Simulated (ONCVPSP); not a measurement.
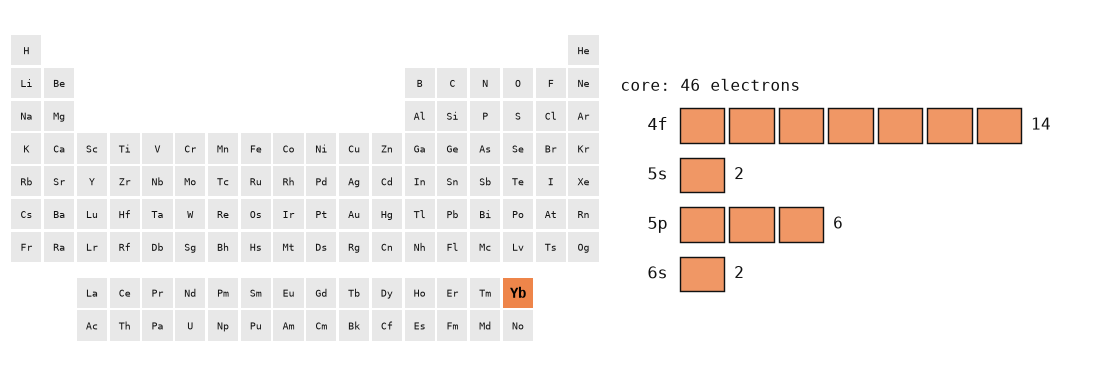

Figure 1. Left, the place of ytterbium in the periodic table; right, the valence shells of the reference configuration: a box for each of the 2l + 1 orbitals, shaded by the share of the shell that is filled, with the electron count at the right.

## Pseudopotential generation for Yb

- system: ytterbium (Yb, Z = 70), core [Kr] 4d10, reference valence 4f14 5s2 5p6 6s2, valence charge 24.
- method: ONCV potential, PBE, scalar-relativistic, made with ONCVPSP 4.0.1

**Input file**
```
# ATOM AND REFERENCE CONFIGURATION
# atsym  z   nc   nv     iexc    psfile
  Yb 70.00    9    4        4      upf
#
#   n    l    f
    1    0    2.00
    2    0    2.00
    2    1    6.00
    3    0    2.00
    3    1    6.00
    3    2   10.00
    4    0    2.00
    4    1    6.00
    4    2   10.00
    4    3   14.00
    5    0    2.00
    5    1    6.00
    6    0    2.00
#
# PSEUDOPOTENTIAL AND OPTIMIZATION
# lmax
    3
#
#   l,   rc,      ep,       ncon, nbas, qcut
    0    1.80    0.00    5    9    6.80
    1    2.05    0.00    3    6    5.30
    2    1.65    0.04    4    9    5.10
    3    0.85    0.00    4    8   18.90
#
# LOCAL POTENTIAL
# lloc, lpopt,  rc(5),   dvloc0
    4    5    0.70   -1.00
#
# VANDERBILT-KLEINMAN-BYLANDER PROJECTORs
# l, nproj, debl
    0    2    2.70
    1    3    0.90
    2    2    3.50
    3    3    3.70
#
# MODEL CORE CHARGE
# icmod, fcfact, rcfact
    0    0.00    0.00
#
# LOG DERIVATIVE ANALYSIS
# epsh1, epsh2, depsh
   -4.00    5.00    0.02
#
# OUTPUT GRID
# rlmax, drl
    6.00    0.01
#
# TEST CONFIGURATIONS
# ncnf
    4
# nvcnf
#   n    l    f
    4
    4    3   14.00
    5    0    2.00
    5    1    6.00
    6    0    1.00
#
    4
    4    3   14.00
    5    0    2.00
    5    1    6.00
    6    0    0.00
#
    4
    4    3   13.00
    5    0    2.00
    5    1    6.00
    6    0    0.00
#
    5
    4    3   14.00
    5    0    2.00
    5    1    6.00
    6    0    0.00
    6    1    1.00
#
```

Hardware: 1 CPU thread, shared host.

Launched with:
```bash
oncvpsp.x < Yb.dat > Yb.out
```

**Output (extracts)**
```
ONCVPSP  (Optimized Norm-Conservinng Vanderbilt PSeudopotential)
scalar-relativistic version 4.0.1

ONCVPSP  (Optimized Norm-Conservinng Vanderbilt PSeudopotential)
scalar-relativistic version 4.0.1 03/01/2019

While it is not required under the terms of the GNU GPL, it is
suggested that you cite D. R. Hamann, Phys. Rev. B 88, 085117 (2013)
in any publication utilizing these pseudopotentials.

sratom123: lschfb convergence ERROR n,l,iter=   4   3   2
```

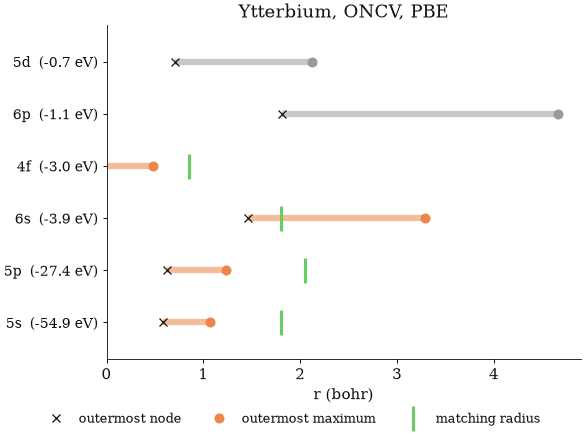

Figure 2. Outer shells of the all-electron reference atom: each bar runs from the outermost node (or the nucleus) to the outermost maximum of u(r); the tick is the radius chosen for the pseudo-wave. Shells without a tick have no pseudo-wave of their own. Levels, nodes and maxima are from ld1.x, scalar-relativistic.

- Radii against the shells: 5s: 1.80 bohr, outside the maximum; 5p: 2.05 bohr, outside the maximum; 6s: 1.80 bohr, between node and maximum; 4f: 0.85 bohr, outside the maximum.

**Outcome**

| quantity | value |
| --- | --- |
| outcome | refused by the program |

**What went wrong**

The generator stopped with the message “sratom123: lschfb convergence ERROR n,l,iter= 4 3 2”. In words: the all-electron bound-state solver failed for one shell.

The ONCVPSP run behind this lasted 0.05 s of wall time on one thread (processor not recorded).
